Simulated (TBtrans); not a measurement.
# Alkanediamine-3 between adatoms on two Au(111) faces, 3 x 3 cell: one junction, two ways to compute it

The conductance of alkanediamine-3 between adatoms on two Au(111) faces, 3 x 3 cell, counted for one cell of the surface net, at zero bias, for electrons of each energy, on one geometry (PBE, SIESTA), by DZP basis; SZP basis. SZ, SZP and DZP are atomic-orbital bases of growing size. The atoms stand where they were built, without relaxation. Spin–orbit coupling is left out. Both spins are treated alike.

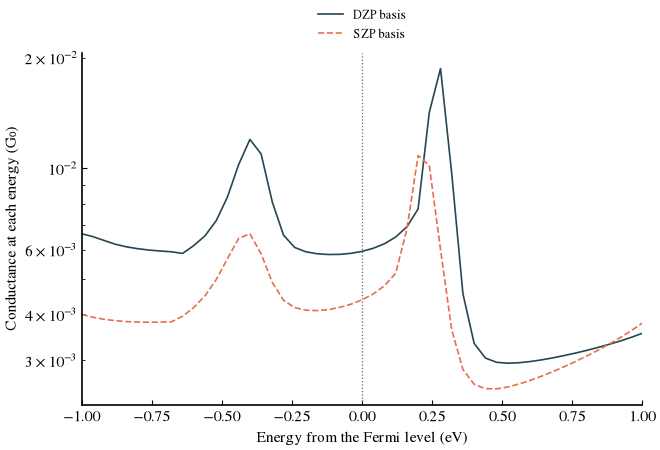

| run | conductance at the Fermi level (G₀ = 2e²/h) |
| --- | --- |
| DZP basis | 0.00594 |
| SZP basis | 0.00438 |

At the Fermi level the largest conductance, 0.00594 G₀ (DZP basis), is 1.4 times the smallest, 0.00438 G₀ (SZP basis). Elsewhere in the window they part by up to a factor of 3.1. Peaks and dips narrower than the step between energies can be missed or misdrawn.

Wall times in the study that this comes from, which may hold more runs than are used here (TBtrans, transmission, PBE, H10Au74C3N2, 89 atoms, k-mesh 4×4×2, transverse mesh 4×4), all on 4 MPI ranks of Arm Neoverse V1, shared host:

| basis | wall time |
| --- | --- |
| DZP | 30 min |
| SZP | 10 min |

Each time is that of one step. Some steps read the files of earlier runs, which need not all be listed here.
